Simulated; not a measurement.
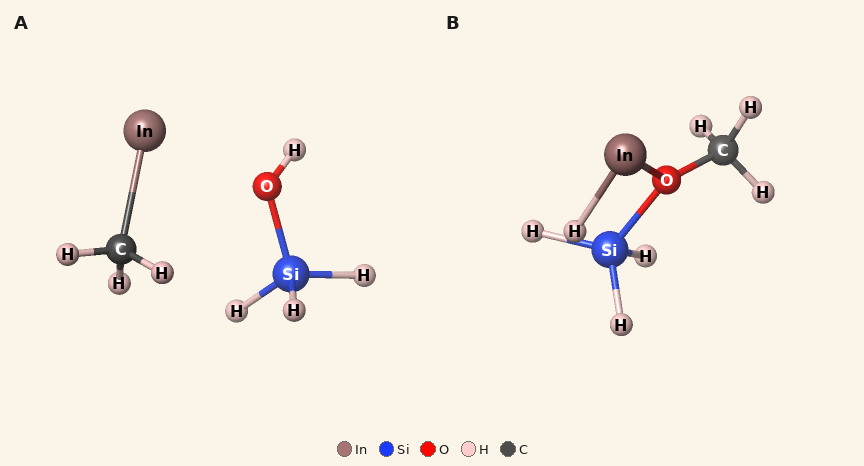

2 stationary structures of one formula. Geometries: PBE0-D4/def2-TZVP. Electronic energies: BLYP-D4/def2-TZVPP, without zero-point energy. Each is one conformer, not always the lowest.

Which structure is the most stable?

Answer. A is lowest (a minimum); B lies 0.741 eV above it (a minimum).

Give E(B) − E(A) in eV at these levels too: BHLYP-D4/def2-TZVPP; PBE0-D4/def2-TZVPP; PBE-QIDH (frozen core)/def2-TZVPP; r2SCAN-D4/def2-TZVPP; PBE0-D4/def2-TZVP; PBE0-D4/def2-SVP; RHF-CCSD(T) (frozen core)/def2-TZVPP; B2PLYP (frozen core)/def2-TZVPP.

| level | E(B) − E(A) (eV) |
| --- | --- |
| BHLYP-D4/def2-TZVPP | +0.801 |
| PBE0-D4/def2-TZVPP | +0.675 |
| PBE-QIDH (frozen core)/def2-TZVPP | +0.740 |
| r2SCAN-D4/def2-TZVPP | +0.670 |
| PBE0-D4/def2-TZVP | +0.641 |
| PBE0-D4/def2-SVP | +0.473 |
| RHF-CCSD(T) (frozen core)/def2-TZVPP | +0.797 |
| B2PLYP (frozen core)/def2-TZVPP | +0.798 |

Run times: 18 timed runs behind this (inputs of 11 atoms) took 0.7 s to 1.9 min of wall time each (median 2.9 s), on 8 threads of Arm Neoverse V1. The hosts were shared with other jobs. The program was a development build.
